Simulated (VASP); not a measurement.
# Band structure of 1T-PtS₂ monolayer

1T-PtS₂ monolayer, with a = 3.524 Å in the plane. The plot shows bands computed with r²SCAN and spin–orbit coupling in VASP (a plane-wave cutoff of 350 eV and 12 × 12 × 1 k-points). Dots are the computed points. Zero is the top of the valence band.

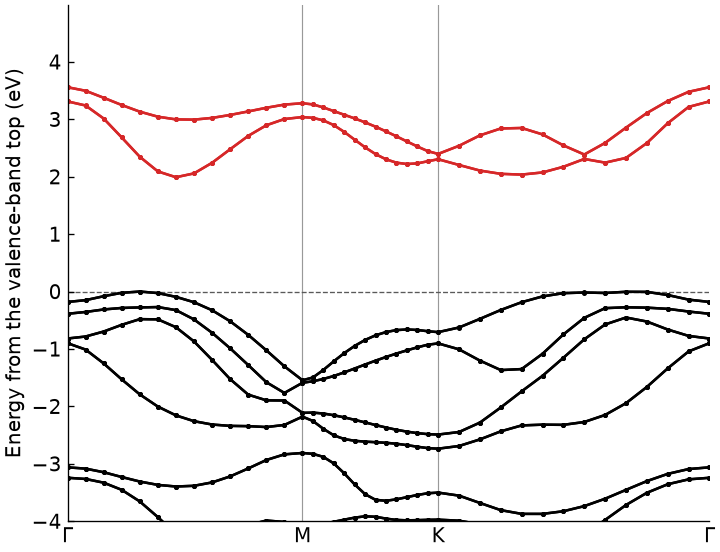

On the lines shown, the highest filled state is between Γ and M (about 31 % of the way from Γ), the lowest empty one between Γ and M (about 46 % of the way from Γ). The gap between them is 1.99 eV and indirect; the smallest vertical gap is 2.08 eV, between Γ and M (about 46 % of the way from Γ). Another maximum, between Γ and K (about 31 % of the way from Γ), lies only 4 meV lower.

The run (VASP, SCF and bands, r2SCAN+rVV10, spin-orbit, PtS2, 3 atoms, k-mesh 12×12×1, cutoff 350 eV) took 10 min on 4 MPI ranks of Intel Xeon Platinum 8259CL at 2.50GHz (Skylake/Cascade Lake), shared host.
